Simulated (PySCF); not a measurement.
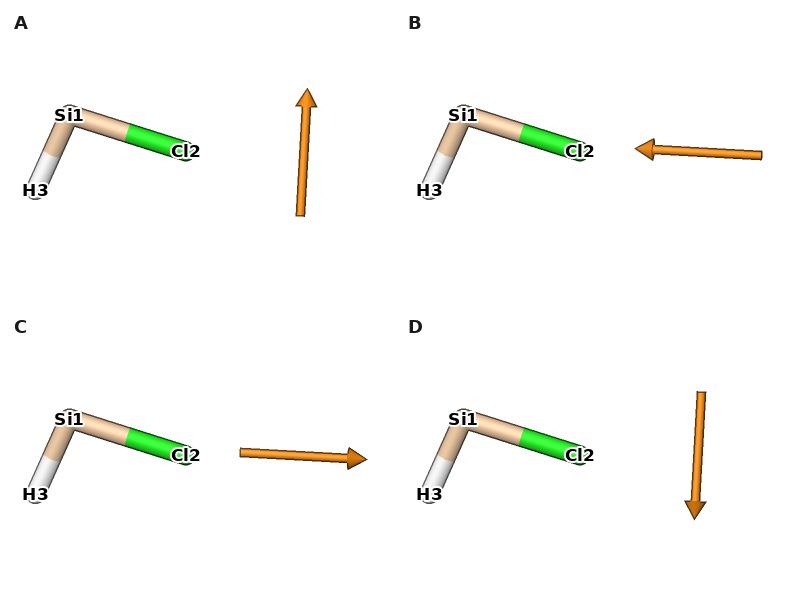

The same molecule four times, each with an arrow. The geometry was computed by an optimisation with GFN2-xTB. No frequency run is at hand to confirm it as a minimum. Method: B3LYP/pcJ-1, gas phase (PySCF 2.14.0).

### Which arrow points along the dipole moment, from the negative to the positive end?

B. The dipole moment is 1.20 D; it points from the side of Cl2 to the side of H3 (the outermost atoms at the two ends).

The geometry is semi-empirical. Around Si such bond lengths and angles can be off by a tenth of an ångström or more and by several degrees, and values that hang on the shape move with them.

The B3LYP/pcJ-1 indirect spin-spin coupling run behind this (3 atoms in its input) took 0.9 s of wall time on one thread (processor not recorded).
